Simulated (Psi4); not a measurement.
# UBHLYP/cc-pVTZ run of AsH2 (SMILES [AsH2])

What is the vertical ionisation energy of AsH2 at UBHLYP/cc-pVTZ? 

Program for the calculation: Psi4 1.11.

### 1 Starting point

AsH2: 3 atoms, total charge 0, spin state doublet. SMILES: `[AsH2]`. Geometry: relaxed at PBE0-D4/def2-TZVP.

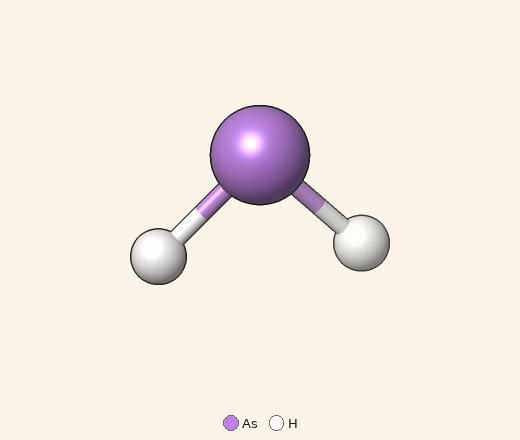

The structure, seen from a chosen angle (arsenic purple, hydrogen white).

### 2 Energy and forces at UBHLYP/cc-pVTZ

The input, ash2.xyz:

```xyz
3
AsH2
As    -0.573310     0.327430    -0.274790
H      0.680410     0.795730     0.459110
H     -0.107090    -1.123160    -0.184320
```

The input, ash2.py:

```python
import psi4

psi4.set_memory('2200 MB')
psi4.set_num_threads(1)
psi4.set_output_file('output.dat', False)

with open('ash2.xyz') as f:
    atoms = ''.join(f.readlines()[2:])
mol = psi4.geometry('0 2\n' + atoms + 'symmetry c1\nno_reorient\nno_com')

psi4.set_options({
    'basis': 'cc-pVTZ',
    'reference': 'uks',
    'puream': True,
    'e_convergence': 1e-09,
    'd_convergence': 1e-08,
    'scf_type': 'pk',
    'dft_radial_points': 99,
    'dft_spherical_points': 590,
    'maxiter': 100,
})

e_tot, wfn = psi4.gradient('bhhlyp', return_wfn=True)
psi4.oeprop(wfn, 'MAYER_INDICES', 'MULLIKEN_CHARGES', 'QUADRUPOLE', title='BHHLYP')
print('gradient / Eh bohr^-1')
print(e_tot.np.round(6))
print(f'energy = {wfn.energy():.10f} Eh')
```

On the command line:

```
python ash2.py
```

output.dat:

```text
Psi4 1.11 release

gradient() will perform analytic gradient computation.

   => Loading Basis Set <=

    Name: CC-PVTZ
    Role: ORBITAL
    Keyword: BASIS

         ---------------------------------------------------------
                                   SCF
                              UKS Reference
                        1 Threads,   2098 MiB Core
         ---------------------------------------------------------

  ==> Geometry <==

    Molecular point group: c1
    Full point group: C1

    Geometry (in Angstrom), charge = 0, multiplicity = 2:

       Center              X                  Y                   Z               Mass
    ------------   -----------------  -----------------  -----------------  -----------------
         AS          -0.573310000000     0.327430000000    -0.274790000000    74.921594570000
         H            0.680410000000     0.795730000000     0.459110000000     1.007825032230
         H           -0.107090000000    -1.123160000000    -0.184320000000     1.007825032230

  Running in c1 symmetry.

  Rotational constants: A =      7.09317  B =      0.43703  C =      0.41167 [cm^-1]
  Rotational constants: A = 212647.79561  B =  13101.90711  C =  12341.50757 [MHz]
  Nuclear repulsion =   23.125517239658080

  Charge       = 0
  Multiplicity = 2
  Electrons    = 35
  Nalpha       = 18
  Nbeta        = 17

  ==> Algorithm <==

  SCF Algorithm Type is PK.
  DIIS enabled.
  MOM disabled.
  Fractional occupation disabled.
  Guess Type is SAD.
  Energy threshold   = 1.00e-09
  Density threshold  = 1.00e-08
  Integral threshold = 1.00e-12

  ==> Primary Basis <==

  Basis Set: CC-PVTZ
    Blend: CC-PVTZ
    Number of shells: 27
    Number of basis functions: 71
    Number of Cartesian functions: 79
    Spherical Harmonics?: true
    Max angular momentum: 3

  ==> DFT Potential <==

   => LibXC <=

    Version 7.1.2

   => Composite Functional: BHANDHLYP <=

    BHandHLYP Hyb-GGA Exchange-Correlation Functional

    Defined through Gaussian implementation.

    Deriv               =              1
    GGA                 =           TRUE
    Meta                =          FALSE

    Exchange Hybrid     =           TRUE
    MP2 Hybrid          =          FALSE

   => Exchange Functionals <=

    0.5000         Becke 88

   => Exact (HF) Exchange <=

    0.5000               HF

   => Correlation Functionals <=

    1.0000   Lee, Yang & Parr

   => LibXC Density Thresholds  <==

    XC_HYB_GGA_XC_BHANDHLYP:  1.00E-15

   => Molecular Quadrature <=

    Radial Scheme          =       TREUTLER
    Pruning Scheme         =           NONE
    Nuclear Scheme         =       TREUTLER

    Blocking Scheme        =         OCTREE
    BS radius alpha        =              1
    Pruning alpha          =              1
    Radial Points          =             99
    Spherical Points       =            590
    Total Points           =         167452
    Total Blocks           =           1277
    Max Points             =            256
    Max Functions          =             71
    Weights Tolerance      =       1.00E-15

  ==> Integral Setup <==

  Using in-core PK algorithm.
   Calculation information:
      Number of atoms:                   3
      Number of AO shells:              27
      Number of primitives:            135
      Number of atomic orbitals:        79
      Number of basis functions:        71

      Integral cutoff                 1.00e-12
      Number of threads:                 1

  Performing in-core PK
  Using 6535692 doubles for integral storage.
  We computed 71631 shell quartets total.
  Whereas there are 71631 unique shell quartets.

  ==> DiskJK: Disk-Based J/K Matrices <==

    J tasked:                  Yes
    K tasked:                  Yes
    wK tasked:                  No
    Memory [MiB]:             1233
    Schwarz Cutoff:          1E-12

  Cached 100.0% of DFT collocation blocks in 0.332 [GiB].

  Minimum eigenvalue in the overlap matrix is 3.4852741261E-03.
  Reciprocal condition number of the overlap matrix is 7.7462232836E-04.
    Using symmetric orthogonalization.

  ==> Pre-Iterations <==

  SCF Guess: Superposition of Atomic Densities via on-the-fly atomic UHF (no occupation information).

   -------------------------
    Irrep   Nso     Nmo
   -------------------------
     A         71      71
   -------------------------
    Total      71      71
   -------------------------

  ==> Iterations <==

                        Total Energy        Delta E     RMS |[F,P]|

   @UKS iter SAD: -2233.55448443443174   -2.23355e+03   0.00000e+00
   @UKS iter   1: -2236.20941439276703   -2.65493e+00   2.64015e-02 DIIS/ADIIS
   @UKS iter   2: -2236.47836385915343   -2.68949e-01   2.52435e-02 DIIS/ADIIS
   @UKS iter   3: -2237.06337882406115   -5.85015e-01   5.83548e-04 DIIS/ADIIS
   @UKS iter   4: -2237.06384384311059   -4.65019e-04   1.57731e-04 DIIS/ADIIS
   @UKS iter   5: -2237.06391637025445   -7.25271e-05   2.35365e-05 DIIS
   @UKS iter   6: -2237.06391976996292   -3.39971e-06   7.68221e-06 DIIS
   @UKS iter   7: -2237.06392016233167   -3.92369e-07   2.49346e-06 DIIS
   @UKS iter   8: -2237.06392023155604   -6.92244e-08   8.52221e-07 DIIS
   @UKS iter   9: -2237.06392024250817   -1.09521e-08   1.81569e-07 DIIS
   @UKS iter  10: -2237.06392024303659   -5.28416e-10   3.23576e-08 DIIS
   @UKS iter  11: -2237.06392024305069   -1.40972e-11   4.94961e-09 DIIS
  Energy and wave function converged.

  ==> Post-Iterations <==

   Electrons on quadrature grid:
      Nalpha   =   18.0000000665 ; deviation = 6.651e-08
      Nbeta    =   17.0000000694 ; deviation = 6.935e-08
      Ntotal   =   35.0000001359 ; deviation = 1.359e-07

   @Spin Contamination Metric:   5.053408215E-03
   @S^2 Expected:                7.500000000E-01
   @S^2 Observed:                7.550534082E-01
   @S   Expected:                5.000000000E-01
   @S   Observed:                5.000000000E-01

    Orbital Energies [Eh]
    ---------------------

    Alpha Occupied:

       1A   -428.436325     2A    -54.784793     3A    -48.905857
       4A    -48.903176     5A    -48.902359     6A     -7.395415
       7A     -5.379741     8A     -5.373595     9A     -5.370399
      10A     -1.831650    11A     -1.830629    12A     -1.827735
      13A     -1.826809    14A     -1.824336    15A     -0.712717
      16A     -0.423519    17A     -0.355717    18A     -0.286353

    Alpha Virtual:

      19A      0.049435    20A      0.062313    21A      0.207046
      22A      0.208210    23A      0.241085    24A      0.248965
      25A      0.293071    26A      0.293928    27A      0.297881
      28A      0.359061    29A      0.406594    30A      0.507075
      31A      0.588074    32A      0.793824    33A      0.838458
      34A      0.860440    35A      0.906478    36A      1.064997
      37A      1.140522    38A      1.222073    39A      1.351001
      40A      1.370634    41A      1.370904    42A      1.378191
      43A      1.423764    44A      1.439264    45A      1.495186
      46A      1.496631    47A      1.507294    48A      1.545833
      49A      1.587306    50A      1.597922    51A      1.627680
      52A      2.022541    53A      2.380190    54A      2.697411
      55A      3.163234    56A      3.269097    57A      3.300306
      58A      3.361920    59A      3.405738    60A      3.547942
      61A      3.603796    62A      3.634720    63A      3.753358
      64A      3.963693    65A      3.983873    66A      3.987782
      67A      4.001428    68A      4.157850    69A      4.194724
      70A      4.779604    71A      4.925805

    Beta Occupied:

       1A   -428.434275     2A    -54.783818     3A    -48.902518
       4A    -48.901777     5A    -48.900925     6A     -7.391761
       7A     -5.372411     8A     -5.369428     9A     -5.368049
      10A     -1.826524    11A     -1.826451    12A     -1.825967
      13A     -1.823159    14A     -1.823134    15A     -0.673984
      16A     -0.419352    17A     -0.342045

    Beta Virtual:

      18A     -0.081777    19A      0.052683    20A      0.070172
      21A      0.208486    22A      0.219673    23A      0.265552
      24A      0.270076    25A      0.297359    26A      0.325588
      27A      0.329658    28A      0.360225    29A      0.413668
      30A      0.522083    31A      0.592197    32A      0.802170
      33A      0.841429    34A      0.874750    35A      0.910751
      36A      1.070970    37A      1.158299    38A      1.243668
      39A      1.368350    40A      1.376483    41A      1.398634
      42A      1.403228    43A      1.449567    44A      1.455235
      45A      1.509854    46A      1.509997    47A      1.513851
      48A      1.574199    49A      1.592156    50A      1.602616
      51A      1.634754    52A      2.028220    53A      2.381999
      54A      2.694918    55A      3.167048    56A      3.268566
      57A      3.299414    58A      3.362060    59A      3.405859
      60A      3.546064    61A      3.605777    62A      3.636886
      63A      3.750687    64A      3.963535    65A      3.980828
      66A      3.986602    67A      4.001043    68A      4.156790
      69A      4.193752    70A      4.779091    71A      4.925897

    Final Occupation by Irrep:
              A
    DOCC [    17 ]
    SOCC [     1 ]
    NA   [    18 ]
    NB   [    17 ]

  @UKS Final Energy: -2237.06392024305069

   => Energetics <=

    Nuclear Repulsion Energy =             23.1255172396580804
    One-Electron Energy =               -3161.8430286984321356
    Two-Electron Energy =                 944.3909249291807555
    DFT Exchange-Correlation Energy =     -42.7373337134572893
    Empirical Dispersion Energy =           0.0000000000000000
    VV10 Nonlocal Energy =                  0.0000000000000000
    Total Energy =                      -2237.0639202430506884

  UHF NO Occupations:
  HONO-2 :   16  A 1.9996761
  HONO-1 :   17  A 1.9979854
  HONO-0 :   18  A 1.0000000
  LUNO+0 :   19  A 0.0020146
  LUNO+1 :   20  A 0.0003239
  LUNO+2 :   21  A 0.0001713
  LUNO+3 :   22  A 0.0000085

Computation Completed

Properties will be evaluated at   0.000000,   0.000000,   0.000000 [a0]

Properties computed using the SCF density matrix

 Multipole Moments:

 ------------------------------------------------------------------------------------
     Multipole            Electronic (a.u.)      Nuclear  (a.u.)        Total (a.u.)
 ------------------------------------------------------------------------------------

 L = 1.  Multiply by 2.5417464519 to convert [e a0] to [Debye]
 Dipole X            :         34.7572511          -34.6687454            0.0885057
 Dipole Y            :        -19.8506385           19.8000968           -0.0505417
 Dipole Z            :         16.6593125          -16.6168909            0.0424215
 Magnitude           :                                                    0.1103961

 ------------------------------------------------------------------------------------

	total time  =         40 seconds =       0.67 minutes

         ------------------------------------------------------------
                                   SCF GRAD
         ------------------------------------------------------------

  ==> Geometry <==

    Molecular point group: c1
    Full point group: C1

    Geometry (in Angstrom), charge = 0, multiplicity = 2:

       Center              X                  Y                   Z               Mass
    ------------   -----------------  -----------------  -----------------  -----------------
         AS          -0.573310000000     0.327430000000    -0.274790000000    74.921594570000
         H            0.680410000000     0.795730000000     0.459110000000     1.007825032230
         H           -0.107090000000    -1.123160000000    -0.184320000000     1.007825032230

  Nuclear repulsion =   23.125517239658080

  ==> Basis Set <==

  Basis Set: CC-PVTZ
    Blend: CC-PVTZ
    Number of shells: 27
    Number of basis functions: 71
    Number of Cartesian functions: 79
    Spherical Harmonics?: true
    Max angular momentum: 3

  ==> DirectJKGrad: Integral-Direct SCF Gradients <==

    Gradient:                    1
    J tasked:                  Yes
    K tasked:                  Yes
    wK tasked:                  No
    Integrals threads:           1
    Schwarz Cutoff:          1E-12

  ==> DFT Potential <==

   => LibXC <=

    Version 7.1.2

   => Composite Functional: BHANDHLYP <=

    BHandHLYP Hyb-GGA Exchange-Correlation Functional

    Defined through Gaussian implementation.

    Deriv               =              1
    GGA                 =           TRUE
    Meta                =          FALSE

    Exchange Hybrid     =           TRUE
    MP2 Hybrid          =          FALSE

   => Exchange Functionals <=

    0.5000         Becke 88

   => Exact (HF) Exchange <=

    0.5000               HF

   => Correlation Functionals <=

    1.0000   Lee, Yang & Parr

   => LibXC Density Thresholds  <==

    XC_HYB_GGA_XC_BHANDHLYP:  1.00E-15

   => Molecular Quadrature <=

    Radial Scheme          =       TREUTLER
    Pruning Scheme         =           NONE
    Nuclear Scheme         =       TREUTLER

    Blocking Scheme        =         OCTREE
    BS radius alpha        =              1
    Pruning alpha          =              1
    Radial Points          =             99
    Spherical Points       =            590
    Total Points           =         167452
    Total Blocks           =           1277
    Max Points             =            256
    Max Functions          =             71
    Weights Tolerance      =       1.00E-15

  -Total Gradient:
     Atom            X                  Y                   Z
    ------   -----------------  -----------------  -----------------
       1       -0.005080260750     0.002903982425    -0.002434690740
       2        0.003264936522     0.000316823149     0.001809853135
       3        0.001815387961    -0.003220841862     0.000624868181

	total time  =         74 seconds =       1.23 minutes

Properties will be evaluated at   0.000000,   0.000000,   0.000000 [a0]

Properties computed using the BHHLYP density matrix

 Multipole Moments:

 ------------------------------------------------------------------------------------
     Multipole            Electronic (a.u.)      Nuclear  (a.u.)        Total (a.u.)
 ------------------------------------------------------------------------------------

 L = 1.  Multiply by 2.5417464519 to convert [e a0] to [Debye]
 Dipole X            :         34.7572511          -34.6687454            0.0885057
 Dipole Y            :        -19.8506385           19.8000968           -0.0505417
 Dipole Z            :         16.6593125          -16.6168909            0.0424215
 Magnitude           :                                                    0.1103961

 L = 2.  Multiply by 1.3450342976 to convert [e a0^2] to [Debye ang]
 Quadrupole XX       :        -55.5513300           40.4280599          -15.1232701
 Quadrupole XY       :         20.2036955          -19.7587789            0.4449165
 Quadrupole XZ       :        -19.8890866           19.7513349           -0.1377517
 Quadrupole YY       :        -33.8287489           19.4002310          -14.4285179
 Quadrupole YZ       :          8.8401730           -8.5591629            0.2810102
 Quadrupole ZZ       :        -24.5936273            9.7724718          -14.8211555
 Traceless XX        :        -17.5600946           17.2278057           -0.3322889
 Traceless YY        :          4.1624865           -3.8000232            0.3624633
 Traceless ZZ        :         13.3976081          -13.4277824           -0.0301744

 ------------------------------------------------------------------------------------
  Mulliken Charges: (a.u.)
   Center  Symbol    Alpha    Beta     Spin     Total
       1    AS    17.00314 15.94709  1.05605  0.04977
       2     H     0.49843  0.52645 -0.02802 -0.02488
       3     H     0.49843  0.52645 -0.02802 -0.02489

   Total alpha = 18.00000, Total beta = 17.00000, Total charge =  0.00000

  Mayer Bond Indices:

  Total Bond Index:
  Irrep: 1 Size: 3 x 3

                 1                   2                   3

    1     0.00000000000000     0.98407537629001     0.98407546784936
    2     0.98407537629001     0.00000000000000     0.00416103303381
    3     0.98407546784936     0.00416103303381     0.00000000000000

  Alpha Contribution:
  Irrep: 1 Size: 3 x 3

                 1                   2                   3

    1     0.00000000000000     0.49785378500427     0.49785378946718
    2     0.49785378500427     0.00000000000000     0.00210373320862
    3     0.49785378946718     0.00210373320862     0.00000000000000

  Beta Contribution:
  Irrep: 1 Size: 3 x 3

                 1                   2                   3

    1     0.00000000000000     0.48622159128573     0.48622167838218
    2     0.48622159128573     0.00000000000000     0.00205729982520
    3     0.48622167838218     0.00205729982520     0.00000000000000

  Atomic Valences:

 #  #
 Irrep: 1
      1:    1.968150844139365
      2:    0.988236409323819
      3:    0.988236500883172
```

On the terminal:

```text
gradient / Eh bohr^-1
[[-0.00508   0.002904 -0.002435]
 [ 0.003265  0.000317  0.00181 ]
 [ 0.001815 -0.003221  0.000625]]
energy = -2237.0639202431 Eh
```

Wall time 2 min (1 thread of Intel Xeon at 2.50GHz (Skylake/Cascade Lake), shared host); peak memory 1.4 GiB.

(Continued in part 2 of 2.)
